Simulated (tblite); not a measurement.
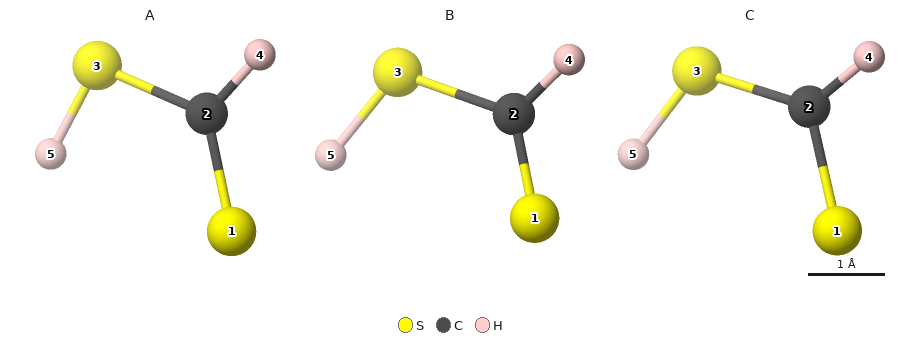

3 geometries from one relaxation of CH2S2, in shuffled order. The picture is a ball-and-stick view, seen at a tilt.

All numbers below come from GFN2-xTB geometry optimisation, gas phase in tblite. 

Q: Order the frames from highest to lowest energy.

A: B, C, A. They are steps 0, 2, 19, at +34.2 kcal/mol, +10.2 kcal/mol relative to the last. The atom that moves furthest after the best rigid fit is H5 (0.27 Å). Largest moves by element: H 0.27 Å, S 0.18 Å, C 0.10 Å. Among the contacts that change: S1–C2 1.426 → 1.618 Å, S3–H5 1.421 → 1.335 Å, C2–S3 1.808 → 1.727 Å. Bond angles that change, for instance: C2–S3–H5 110.1° → 96.4°, S3–C2–H4 120.1° → 111.8°, S1–C2–S3 121.6° → 126.3°. The energy falls by 34.2 kcal/mol in 19 geometry steps.

Time and hardware: the GFN2-xTB geometry optimisation behind this (5 atoms in its input) took 0.06 s of wall time on one thread of Arm Neoverse V1, with a peak memory of 0.18 GiB. The host was shared, so the time is rough.
